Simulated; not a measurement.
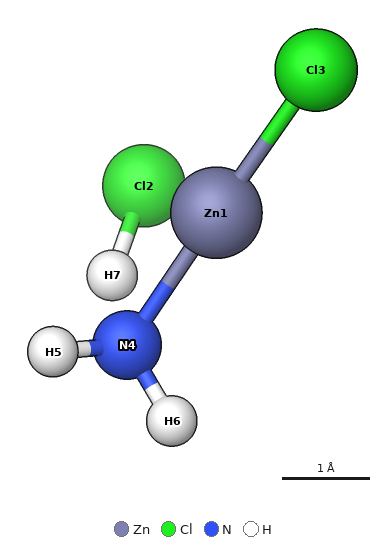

Figure 1. The starting structure (ball-and-stick view, seen at a tilt; atoms are numbered from 1 in the order of the input). Sticks mark near contacts.

**Run report: ZnNH3Cl2, geometry relaxation**

The run: geometry relaxation of ZnNH3Cl2. Method and program: RKS PBE/def2-SVP.

It belongs to a series of runs on one base structure; here: end point B relaxed. Figures and captions count atoms from 1; the log counts them from 0 in places.

The input:
```yaml
crystal:
  periodic: [false, false, false]
  atoms:
    - { symbol: Zn, position_ang: [-0.875224, 0.065437, -0.482315] }
    - { symbol: Cl, position_ang: [0.461439, -0.274326, 2.666414] }
    - { symbol: Cl, position_ang: [0.657712, 0.077455, -1.932013] }
    - { symbol: "N", position_ang: [-2.333255, 0.066558, 0.742261] }
    - { symbol: H, position_ang: [-2.994017, -0.704299, 0.567804] }
    - { symbol: H, position_ang: [-2.885233, 0.935398, 0.694822] }
    - { symbol: H, position_ang: [-0.856321, -0.166223, 2.417627] }
basis:
  gaussian: { orbitals: def2-SVP }
hamiltonian:
  xc: pbe
relax:
  f_tol: 0.03
  max_steps: 50
```

Run as:
```bash
dft run input.yaml --threads 2 --pin off --max-ram 3072MiB --backend cpu --events-out ev --progress --plain --runs-dir out
```

The program's output:
```
The last accepted step is kept in [file] (removed where the run ends without a failure and the disk answers)
Engine: dft, aarch64-unknown-linux-gnu
Functional definition: PBE
  parameter kappa = 0.804
  parameter beta = 0.06672455060314922
  exchange = pbe_x(kappa = kappa, mu = beta*pi^2/3)
  correlation = pbe_c(beta = beta)
1094 factors; their error is unknown
mean field evaluation 1: about -74958.9545 eV, gradient 7.8e1 eV
mean field evaluation 2: about -74894.4945 eV, gradient 1.6e2 eV
mean field evaluation 4: about -74969.4229 eV, gradient 2.1e1 eV
mean field evaluation 8: about -74970.2812 eV, gradient 7.4e-2 eV
mean field evaluation 16: about -74970.2187 eV, gradient 4.0e-5 eV
mean field -74970.21873378 eV, -2755.1047218270 hartree, gradient 4.0e-5 eV, S^2 0.000000; 0 other end points of the search recorded, 0 dependent functions left out
the calculation of the forces begins
reference -74970.21877851 eV, -2755.1047234709 hartree; 37, 37 occupied and 59, 59 virtual orbitals, 1094 factors
relax step   1: F+E_penalty+E_count = -74970.21873378 eV  Δ(F+E_penalty+E_count) = +0.000e0 eV  max|allowed force component| = 8.680e-1 eV/Å  Δτ_max = 0.0000 Å  (26 SCF iters, accepted)
these checks for a lower state are left out or cut short: starts, cluster_reference, orbital_swaps, neighbouring_geometries, increment
1094 factors; their error is unknown
mean field -74970.37122494 eV, -2755.1103257740 hartree, gradient 6.9e-6 eV, S^2 0.000000; 0 other end points of the search recorded, 0 dependent functions left out
[... from here on the field's lines of each further geometry are left out, up to the last ...]
relax step   2: F+E_penalty+E_count = -74970.37122494 eV  Δ(F+E_penalty+E_count) = -1.525e-1 eV  max|allowed force component| = 3.757e-1 eV/Å  Δτ_max = 0.1950 Å  (29 SCF iters, accepted)
relax step   3: F+E_penalty+E_count = -74970.47893179 eV  Δ(F+E_penalty+E_count) = -1.077e-1 eV  max|allowed force component| = 1.032e0 eV/Å  Δτ_max = 0.1950 Å  (27 SCF iters, accepted)
relax step   4: F+E_penalty+E_count = -74970.55896845 eV  Δ(F+E_penalty+E_count) = -8.004e-2 eV  max|allowed force component| = 1.786e0 eV/Å  Δτ_max = 0.1953 Å  (27 SCF iters, accepted)
relax step   5: F+E_penalty+E_count = -74970.71372599 eV  Δ(F+E_penalty+E_count) = -1.548e-1 eV  max|allowed force component| = 2.199e0 eV/Å  Δτ_max = 0.1472 Å  (33 SCF iters, accepted)
relax step   6: F+E_penalty+E_count = -74971.19739935 eV  Δ(F+E_penalty+E_count) = -4.837e-1 eV  max|allowed force component| = 1.892e0 eV/Å  Δτ_max = 0.1946 Å  (33 SCF iters, accepted)
relax step   7: F+E_penalty+E_count = -74971.44358270 eV  Δ(F+E_penalty+E_count) = -2.462e-1 eV  max|allowed force component| = 3.947e0 eV/Å  Δτ_max = 0.1930 Å  (31 SCF iters, accepted)
relax step   8: F+E_penalty+E_count = -74971.81361479 eV  Δ(F+E_penalty+E_count) = -3.700e-1 eV  max|allowed force component| = 2.166e0 eV/Å  Δτ_max = 0.2000 Å  (31 SCF iters, accepted)
relax step   9: F+E_penalty+E_count = -74971.97959929 eV  Δ(F+E_penalty+E_count) = -1.660e-1 eV  max|allowed force component| = 1.307e0 eV/Å  Δτ_max = 0.1925 Å  (31 SCF iters, accepted)
relax step  10: F+E_penalty+E_count = -74972.04456345 eV  Δ(F+E_penalty+E_count) = -6.496e-2 eV  max|allowed force component| = 4.961e-1 eV/Å  Δτ_max = 0.1966 Å  (27 SCF iters, accepted)
relax step  11: F+E_penalty+E_count = -74972.07403266 eV  Δ(F+E_penalty+E_count) = -2.947e-2 eV  max|allowed force component| = 3.282e-1 eV/Å  Δτ_max = 0.1980 Å  (25 SCF iters, accepted)
relax step  12: F+E_penalty+E_count = -74972.08920646 eV  Δ(F+E_penalty+E_count) = -1.517e-2 eV  max|allowed force component| = 4.581e-2 eV/Å  Δτ_max = 0.0540 Å  (26 SCF iters, accepted)
relax step  13: F+E_penalty+E_count = -74972.09035099 eV  Δ(F+E_penalty+E_count) = -1.145e-3 eV  max|allowed force component| = 4.368e-2 eV/Å  Δτ_max = 0.0676 Å  (26 SCF iters, accepted)
the calculation of the forces begins
reference -74972.09047652 eV, -2755.1735071040 hartree; 37, 37 occupied and 59, 59 virtual orbitals, 1094 factors
relax step  14: F+E_penalty+E_count = -74972.09043363 eV  Δ(F+E_penalty+E_count) = -8.264e-5 eV  max|allowed force component| = 2.061e-2 eV/Å  Δτ_max = 0.0226 Å  (27 SCF iters, accepted)
1094 factors; their error is unknown
mean field evaluation 128: about -74972.0904 eV, gradient 1.5e-4 eV
```

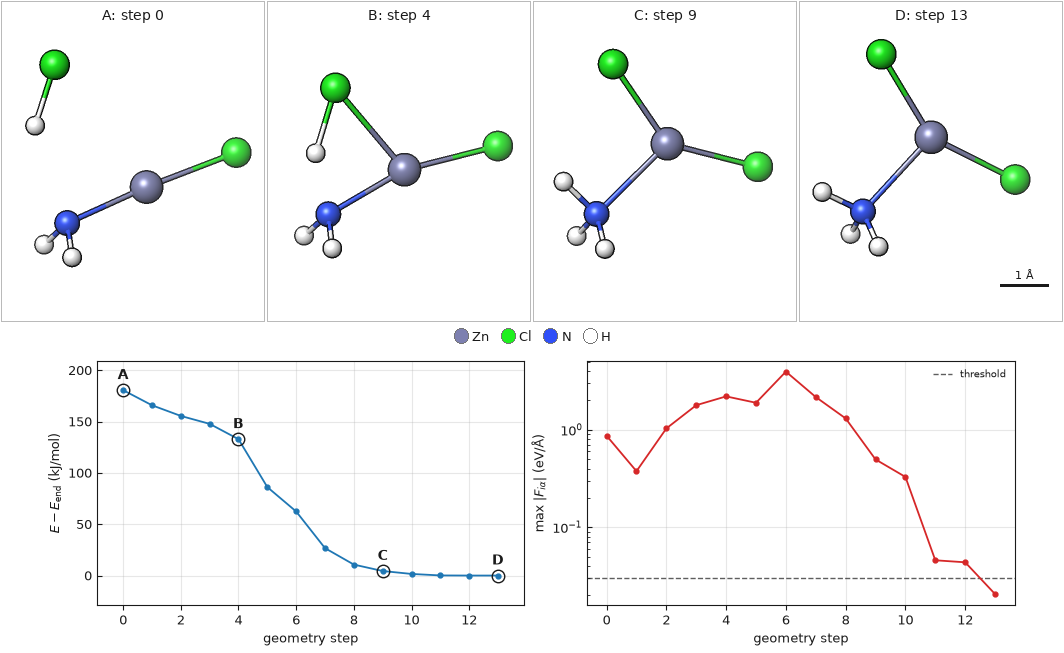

Figure 2. Frames of the relaxation (ball-and-stick view, seen at a tilt) above the curves, on which the letters mark them (the first geometry is step 0 here and step 1 in the log).

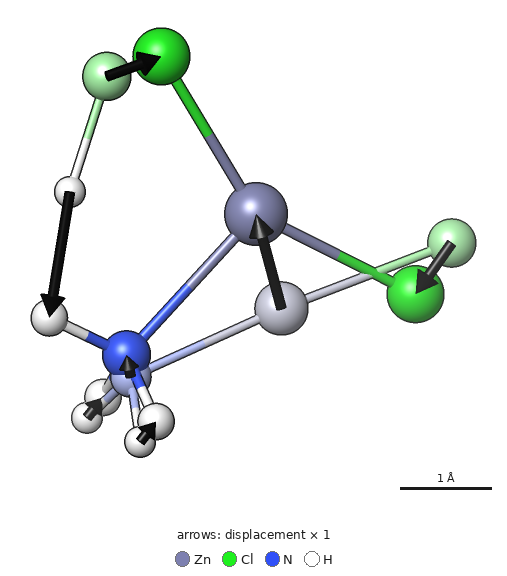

Figure 3. Start (faint) and end (solid) with the displacements as black arrows, at true length (ball-and-stick view, seen at a tilt). The two geometries are laid on each other by the best rigid fit. The energy falls by 180.6 kJ/mol in 13 geometry steps. Largest force component: 0.87 eV/Å at the start, 0.021 eV/Å at the end. H7 moves most after the best rigid fit: 1.42 Å. Largest moves by element: H 1.42 Å, Zn 1.12 Å, Cl 0.70 Å, N 0.26 Å. Among the contacts that change: Cl2–H7 1.345 → 3.151 Å, Zn1–Cl2 3.438 → 2.159 Å, N4–H7 2.246 → 1.031 Å, Zn1–N4 1.904 → 2.138 Å. New bonds form: N4–H7 (2.25 → 1.03 Å), Zn1–Cl2 (3.44 → 2.16 Å). Bonds break: Cl2–H7 (1.35 → 3.15 Å). Among the angles that change: Cl3–Zn1–N4 176.6° → 107.5°. (Atoms are counted from 1 in the order of the input.)

```
mean field -74972.09043363 eV, -2755.1735055278 hartree, gradient 1.6e-5 eV, S^2 0.000000; 1 other end points of the search recorded, 0 dependent functions left out
the calculation of the forces begins
reference -74972.09047652 eV, -2755.1735071040 hartree; 37, 37 occupied and 59, 59 virtual orbitals, 1094 factors
Total energy: -74972.09047652 eV, -2755.1735071040 hartree
Atom 0 at    -0.084659    -0.052834     0.334659 Å, force    -0.020612     0.000636     0.009315 eV/Å
Atom 1 at     0.914500    -0.271763     2.236269 Å, force    -0.003618     0.000351    -0.001196 eV/Å
Atom 2 at     0.013947     0.111568    -1.808377 Å, force    -0.004118     0.000015     0.003249 eV/Å
Atom 3 at    -2.146109     0.041670     0.893912 Å, force     0.000781    -0.000114     0.001151 eV/Å
Atom 4 at    -2.710500    -0.717275     0.486019 Å, force     0.007441     0.000292    -0.002697 eV/Å
Atom 5 at    -2.601019     0.921846     0.612390 Å, force     0.007354    -0.000859    -0.002760 eV/Å
Atom 6 at    -2.211059    -0.033211     1.919727 Å, force     0.012773    -0.000321    -0.007063 eV/Å
Dipole moment:    -1.258433     0.059439     0.317604 e Å
```

Trajectory as extended XYZ (Å, eV, eV/Å), 14 frames, from step=1 to step=14:
```
7
Properties=species:S:1:pos:R:3:forces:R:3 step=1 energy=-74970.21873
Zn   -0.8752    0.0654   -0.4823   -0.6146  -0.0046   0.5669
Cl    0.4614   -0.2743    2.6664   -0.7190   0.0653  -0.2210
Cl    0.6577    0.0775   -1.9320    0.0249  -0.0030   0.0191
N    -2.3333    0.0666    0.7423    0.8680  -0.0362  -0.1677
H    -2.9940   -0.7043    0.5678    0.0188   0.0178   0.0014
H    -2.8852    0.9354    0.6948    0.0215  -0.0296   0.0012
H    -0.8563   -0.1662    2.4176    0.4005  -0.0097  -0.1999
7
Properties=species:S:1:pos:R:3:forces:R:3 step=2 energy=-74970.37122
Zn   -0.8590    0.0596   -0.4245   -0.0428  -0.0172   0.2452
Cl    0.3527   -0.2599    2.5732   -0.0094   0.0086  -0.1005
Cl    0.6604    0.0741   -1.8914   -0.0258   0.0002   0.0202
N    -2.2745    0.0570    0.8109    0.3757  -0.0189  -0.0474
H    -2.9389   -0.7077    0.6193    0.0034  -0.0178   0.0802
H    -2.8303    0.9230    0.7467    0.0059   0.0020   0.0833
H    -0.9353   -0.1461    2.2404   -0.3069   0.0431  -0.2810
7
Properties=species:S:1:pos:R:3:forces:R:3 step=3 energy=-74970.47893
Zn   -0.8073    0.0510   -0.3612    0.3874  -0.0293   0.0442
Cl    0.2308   -0.2412    2.4449    0.9701  -0.0812   0.1940
Cl    0.6689    0.0718   -1.8709   -0.0378   0.0036  -0.0149
N    -2.2085    0.0476    0.8731   -0.5826   0.0554  -0.0932
H    -2.8832   -0.7191    0.6878    0.1555   0.1588   0.1474
H    -2.7744    0.9162    0.8159    0.1390  -0.2097   0.1211
H    -1.0513   -0.1264    2.0850   -1.0317   0.1023  -0.3985
7
Properties=species:S:1:pos:R:3:forces:R:3 step=4 energy=-74970.55897
Zn   -0.7382    0.0372   -0.2440    0.6157  -0.0275  -0.1868
Cl    0.1960   -0.2245    2.2535    1.7858  -0.1529   0.4020
Cl    0.7009    0.0633   -1.7898   -0.0206   0.0106  -0.1147
N    -2.2140    0.0447    0.9148   -0.3376   0.0151  -0.0584
H    -2.8788   -0.7155    0.7408   -0.1590  -0.2452   0.0765
H    -2.7708    0.9030    0.8680   -0.1378   0.2655   0.1131
H    -1.1198   -0.1082    1.9313   -1.7465   0.1343  -0.2316
7
Properties=species:S:1:pos:R:3:forces:R:3 step=5 energy=-74970.71373
Zn   -0.6385    0.0217   -0.1369    0.7974   0.0100  -0.8036
Cl    0.1875   -0.2132    2.1203    2.0551  -0.1943   0.6980
Cl    0.7276    0.0606   -1.7775   -0.2005   0.0132   0.0019
N    -2.2191    0.0432    0.9365   -0.7544   0.0684  -0.0714
H    -2.8881   -0.7324    0.7854    0.1574   0.1237   0.1557
H    -2.7786    0.9143    0.9148    0.1442  -0.1760   0.1314
H    -1.2157   -0.0942    1.8319   -2.1991   0.1550  -0.1119
7
Properties=species:S:1:pos:R:3:forces:R:3 step=6 energy=-74971.19740
Zn   -0.5450    0.0113   -0.0853    0.8606  -0.0195  -0.4819
Cl    0.2406   -0.2131    2.0771    1.3314  -0.1285   0.4842
Cl    0.7203    0.0617   -1.7856   -0.1078   0.0291  -0.2772
N    -2.2156    0.0426    0.9434    0.1612  -0.0294  -0.1346
H    -2.8725   -0.7254    0.8260   -0.1998  -0.4941   0.1327
H    -2.7637    0.8988    0.9539   -0.1540   0.5210   0.2100
H    -1.3890   -0.0760    1.7453   -1.8916   0.1214   0.0668
7
Properties=species:S:1:pos:R:3:forces:R:3 step=7 energy=-74971.44358
Zn   -0.4396    0.0012   -0.0497    0.8193  -0.0564   0.0223
Cl    0.3212   -0.2185    2.0776    0.8739  -0.0725   0.1668
Cl    0.7093    0.0661   -1.8315   -0.1476   0.0341  -0.3070
N    -2.1979    0.0407    0.9460   -3.9474   0.5781  -3.2546
H    -2.8771   -0.7612    0.8507    0.7211   0.7395   0.2037
H    -2.7654    0.9320    0.9838    0.6557  -0.9130   0.0768
H    -1.5753   -0.0602    1.6978    1.0252  -0.3098   3.0920
7
Properties=species:S:1:pos:R:3:forces:R:3 step=8 energy=-74971.81362
Zn   -0.3157   -0.0163    0.0800    0.5385  -0.0119  -0.3180
Cl    0.4205   -0.2301    2.1407    0.5284  -0.0645   0.3693
Cl    0.5146    0.0818   -1.8745   -0.0763   0.0227  -0.2162
N    -2.1807    0.0422    0.9161   -1.9332   0.3210  -2.1662
H    -2.8444   -0.7396    0.7523    0.3216   0.2426   0.1630
H    -2.7341    0.9212    0.8841    0.2984  -0.3263   0.1206
H    -1.6850   -0.0592    1.7760    0.3225  -0.1836   2.0476
7
Properties=species:S:1:pos:R:3:forces:R:3 step=9 energy=-74971.97960
Zn   -0.1897   -0.0303    0.1527    0.2709   0.0113  -0.3892
Cl    0.5330   -0.2439    2.2307    0.1281   0.0002  -0.1049
Cl    0.3604    0.0981   -1.9560   -0.1749  -0.0298   0.5362
N    -2.1627    0.0439    0.8787   -0.1406  -0.0680   1.1632
H    -2.8225   -0.7294    0.6671    0.2577   0.1986   0.0681
H    -2.7125    0.9219    0.7998    0.2392  -0.2556   0.0337
H    -1.8309   -0.0603    1.9016   -0.5804   0.1434  -1.3070
7
Properties=species:S:1:pos:R:3:forces:R:3 step=10 energy=-74972.04456
Zn   -0.1809   -0.0373    0.2159    0.0351   0.0136  -0.1835
Cl    0.7185   -0.2509    2.1658    0.0397  -0.0266   0.2965
Cl    0.3258    0.0931   -1.8499   -0.0525   0.0199  -0.2130
N    -2.1937    0.0459    0.8779    0.1471  -0.0545   0.4961
H    -2.8314   -0.7223    0.6221    0.0753  -0.0021   0.0225
H    -2.7203    0.9228    0.7528    0.0723  -0.0070   0.0211
H    -1.9430   -0.0514    1.8901   -0.3171   0.0566  -0.4397
7
Properties=species:S:1:pos:R:3:forces:R:3 step=11 energy=-74972.07403
Zn   -0.0730   -0.0511    0.3040   -0.2391   0.0399  -0.3064
Cl    0.8669   -0.2677    2.2275    0.0003  -0.0087   0.1097
Cl    0.1285    0.1069   -1.8414   -0.0294  -0.0116   0.1701
N    -2.1781    0.0451    0.8732    0.2667  -0.0409   0.3282
H    -2.7800   -0.7208    0.5403    0.0268   0.0093  -0.0702
H    -2.6697    0.9259    0.6670    0.0265  -0.0040  -0.0701
H    -2.1195   -0.0383    1.9040   -0.0519   0.0160  -0.1613
7
Properties=species:S:1:pos:R:3:forces:R:3 step=12 energy=-74972.08921
Zn   -0.1004   -0.0494    0.3020   -0.0006  -0.0030   0.0458
Cl    0.8628   -0.2675    2.2262    0.0022  -0.0012   0.0108
Cl    0.0807    0.1091   -1.8312   -0.0196   0.0033  -0.0267
N    -2.1507    0.0419    0.8942    0.0072  -0.0028   0.0415
H    -2.7311   -0.7203    0.5174   -0.0129   0.0030  -0.0327
H    -2.6217    0.9225    0.6439   -0.0121   0.0030  -0.0328
H    -2.1645   -0.0364    1.9222    0.0358  -0.0023  -0.0060
7
Properties=species:S:1:pos:R:3:forces:R:3 step=13 energy=-74972.09035
Zn   -0.0902   -0.0522    0.3301   -0.0022  -0.0002   0.0065
Cl    0.8939   -0.2705    2.2383    0.0147  -0.0030   0.0250
Cl    0.0169    0.1115   -1.8091    0.0056   0.0031  -0.0437
N    -2.1440    0.0418    0.8905    0.0178  -0.0036   0.0355
H    -2.7112   -0.7182    0.4906   -0.0152  -0.0174  -0.0130
H    -2.6017    0.9220    0.6170   -0.0124   0.0208  -0.0100
H    -2.1886   -0.0345    1.9172   -0.0082   0.0005  -0.0004
7
Properties=species:S:1:pos:R:3:forces:R:3 step=14 energy=-74972.09043
Zn   -0.0847   -0.0528    0.3347   -0.0206   0.0006   0.0093
Cl    0.9145   -0.2718    2.2363   -0.0036   0.0004  -0.0012
Cl    0.0139    0.1116   -1.8084   -0.0041   0.0000   0.0032
N    -2.1461    0.0417    0.8939    0.0008  -0.0001   0.0012
H    -2.7105   -0.7173    0.4860    0.0074   0.0003  -0.0027
H    -2.6010    0.9218    0.6124    0.0074  -0.0009  -0.0028
H    -2.2111   -0.0332    1.9197    0.0128  -0.0003  -0.0071
```

Results in brief:

- outcome: converged
- total energy: −74972.0905 eV
- mean-field energy: −74972.0905 eV
- largest force (length of the vector) at the end: 0.023 eV/Å
- hardware: 2 threads of Arm Neoverse V2, 24 GiB of memory available, shared host
- wall time: 25 s (CPU time 48 s)
- peak memory: 0.14 GiB
